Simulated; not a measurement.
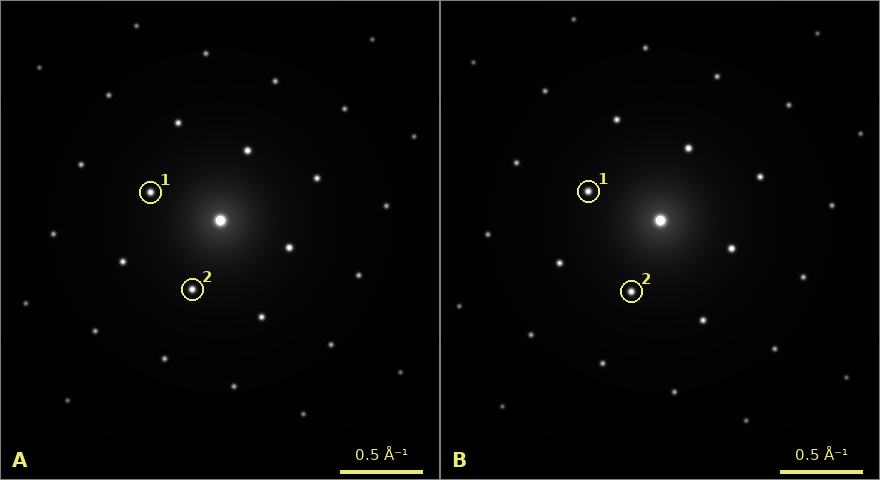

Kinematic electron diffraction patterns (300 kV, B = 0.5 Å², same scale) along [001] of the run's own cell, for the start and the end of one relaxation of TiTl with DFT, PAW plane waves, pbe. k mesh 11×11×4. The start is a generated model structure, and the relaxation ends in the nearest stationary point of its symmetry, not necessarily the ground state. Spot 1 is -1 -1 0 and spot 2 is 1 -1 0 in both.

Start structure:

```
Ti Tl
1.0
     2.98492    0.00000    0.00000
     0.00000    2.98492    0.00000
     0.00000    0.00000    9.20350
Ti Tl
2 2
Direct
  0.00000 0.50000 0.60800
  0.50000 0.00000 0.39200
  0.00000 0.50000 0.13000
  0.50000 0.00000 0.87000
```

### Which pattern belongs to the start structure, and which to the relaxed one?

B is the start: its cell gives d(1) = 2.111 Å, d(2) = 2.111 Å and an angle of 90.0°. A is the relaxed structure, with d(1) = 2.181 Å (+3.3 %), d(2) = 2.181 Å (+3.3 %) and 90.0°.

### What did the relaxation do to the structure and the energy?

The volume changed by +9.7 % to 22.48 Å³ an atom; with the mean shift removed, the atoms moved by up to 0.22 Å relative to the cell; the space group stayed P4/nmm (No. 129); the free energy fell by 100 meV an atom. Relaxed cell: a = 3.085 Å, b = 3.085 Å, c = 9.450 Å, α = 90.00°, β = 90.00°, γ = 90.00°.

Timing: the run behind this (4 atoms in its input) took 47 s on 2 threads of Arm Neoverse V1. The command was `dft run input.yaml --threads 2 --pin off --max-ram 3584MiB --backend cpu --events-out ev --progress --plain --runs-dir out`. The host was shared, and the program was a development build.
